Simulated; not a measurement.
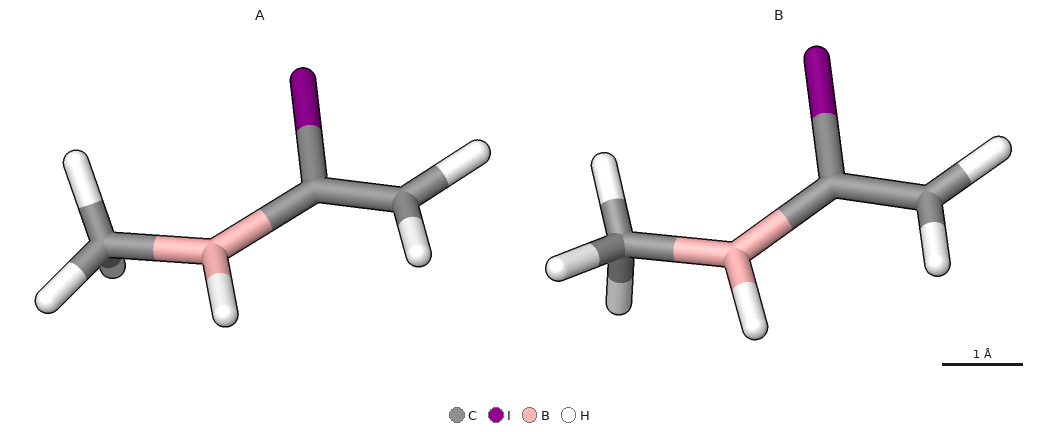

Two geometries of C$_{3}$H$_{6}$BI (coarse preliminary run), drawn at one scale. One is the start of a relaxation, the other its converged end. Style: stick. Shown from a free direction.

All numbers below come from an electronic-structure code, RKS PBE-D4/def2-SVP. (force threshold 0.03 eV/Å; at most 200 steps)

Which of the two is the end point?

Structure B is the relaxed one. The start comes from a force field. The largest move after the best rigid fit is that of an H atom, 0.57 Å. Largest moves by element: H 0.57 Å, I 0.32 Å, B 0.09 Å, C 0.08 Å. Among the contacts that change: C–C 1.271 → 1.354 Å, C–I 2.095 → 2.151 Å, C–H 1.174 → 1.119 Å, C–H 1.152 → 1.102 Å. Among the angles between lasting bonds that change: C–C–H 125.0° → 118.3°, B–C–H 109.2° → 115.1°, H–C–H 113.5° → 117.6°. Among other motions, groups turn about B–C by about 40°. The energy falls by 9.73 kcal/mol in 15 accepted moves (18 points after the start). Largest force component: 4.5 eV/Å at the start, 0.019 eV/Å at the end. The line search rejected the trial steps at points 7, 12, 14 of the run, counted from 0. The forces were under the threshold at step 8 (counted from 0), but the run went on from there.

The run behind this (11 atoms in its input) needed 19 s of wall time on 4 threads of Intel Xeon at 2.6 GHz. Command: `dft run in.yaml --threads 4 --pin off --events-out ev --progress --plain --max-ram 10444MiB`. The host was shared, so the time is rough. The program was a development build.
